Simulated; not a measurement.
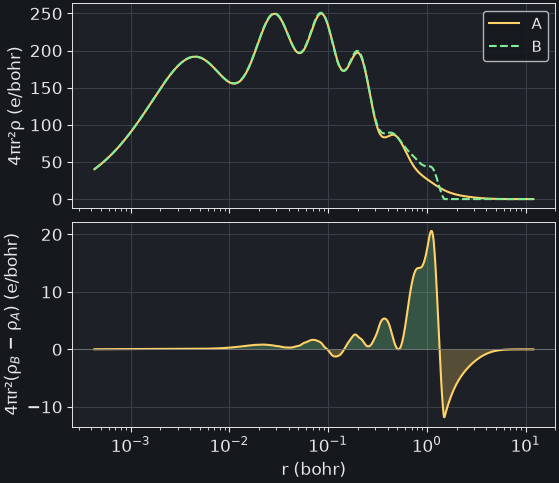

The neutral tennessine atom in [Rn] 5f14 6d10 7s2 7p5 (high spin) was computed in two surroundings: the hard spherical wall at 1.5 bohr; the hard spherical wall at 12 bohr. All numbers are computed, not measured: scalar-relativistic Kohn-Sham, LDA (Slater exchange, Perdew-Wang correlation), spin-polarised, spherical densities, finite nucleus (the in-house radial solver).

The plot shows both radial densities and the radial density of run B less that of run A; on the logarithmic r axis, areas aren't charges.

Question: Assign A and B and describe the change of the density.

Answer: A is the hard spherical wall at 12 bohr; B is the hard spherical wall at 1.5 bohr. B holds 11 electrons more than A where the difference is positive (most at r = 1.1 bohr) and 11 electrons fewer where it is negative (most at r = 1.5 bohr), with no net change. The tighter surroundings push the outer density inwards. The energy of B less that of A is 3385 eV.

Timing: of two timed runs behind this, the shorter took 0.34 s of wall time and the longer 0.37 s, on one thread (processor not recorded).
